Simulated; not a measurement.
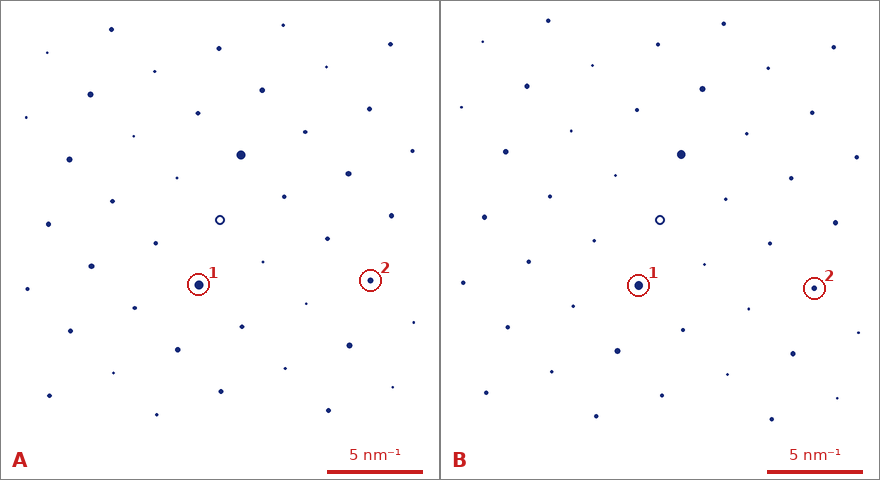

Kinematic electron diffraction patterns (120 kV, B = 0.5 Å², same scale) along [011] of the run's own cell, for the start and the end of one relaxation of Sb2W with DFT PBE, scalar-relativistic, plane waves, PAW. k mesh 12×12×6. The start is a generated model structure, and the relaxation ends in the nearest stationary point of its symmetry, not necessarily the ground state. Spot 1 is -1 1 -1 and spot 2 is -2 -1 1 in both.

Start structure:

```
CELL_PARAMETERS angstrom
3.62308 0.00000 0.00000
-1.81154 3.13768 0.00000
0.00000 0.00000 5.84479
ATOMIC_POSITIONS crystal
W 0.00000 0.00000 0.00000
Sb 0.33333 0.66667 0.25200
Sb 0.66667 0.33333 0.74800
```

**Which pattern belongs to the start structure, and which to the relaxed one?**

A is the start: its cell gives d(1) = 2.765 Å, d(2) = 1.162 Å and an angle of 86.0°. B is the relaxed structure, with d(1) = 2.740 Å (-0.9 %), d(2) = 1.118 Å (-3.8 %) and 84.1°.

**Name reflections whose intensity changes strongly on relaxation.**

0 2 -2 goes from 14 to 5 % of the strongest spot; 1 -3 3 goes from 11 to 4.6 % of the strongest spot.

**What did the relaxation do to the structure and the energy?**

The volume changed by +5.1 % to 23.28 Å³ an atom; with the mean shift removed, the atoms moved by up to 0.22 Å relative to the cell; the space group stayed P-3m1 (No. 164); the free energy fell by 550 meV an atom. Relaxed cell: a = 3.465 Å, b = 3.465 Å, c = 6.717 Å, α = 90.00°, β = 90.00°, γ = 120.00°.

The PBE cell relaxation behind this (3 atoms in its input) took 29 s on 2 threads of Intel Xeon 6975P-C (Granite Rapids), with a peak memory of 0.52 GiB. Command: `dft run input.yaml --threads 2 --pin off --max-ram 2662MiB --backend cpu --events-out ev --progress --plain --runs-dir out`. The host was shared with other jobs. The program was a development build.
